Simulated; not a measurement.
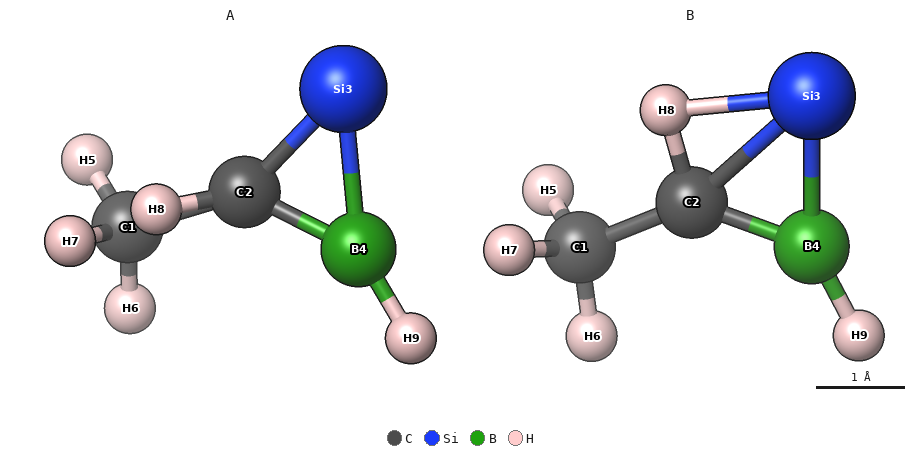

Two geometries of C$_{2}$H$_{5}$BSi, drawn at one scale. One is the start of a relaxation, the other its converged end. A ball-and-stick model, seen from a free direction.

These are results of RKS PBE-D4/def2-SVP, not measurements. Settings: force threshold 0.03 eV/Å; at most 250 steps.

Which one is relaxed?

Answer. Structure B is the relaxed one. After 14 geometry steps the energy has fallen by 7.797 eV. Largest force component: 19 eV/Å at the start, 0.0097 eV/Å at the end. H8 moves most after the best rigid fit: 1.30 Å. By element the largest moves are H 1.30 Å, Si 0.47 Å, C 0.25 Å, B 0.11 Å. Near-neighbour distances that change, for instance: C1–H8 0.813 → 2.111 Å, Si3–H8 2.579 → 1.772 Å, C2–Si3 1.737 → 2.075 Å, C2–H8 1.060 → 1.176 Å. Bonds break: C1–H8 (0.81 → 2.11 Å). Bond angles that change, for instance: Si3–C2–H8 133.0° → 58.5°, C1–C2–H8 32.2° → 103.1°, B4–C2–H8 135.6° → 120.9°. The run took 20 s on 2 threads of Arm Neoverse V2, on a shared host.
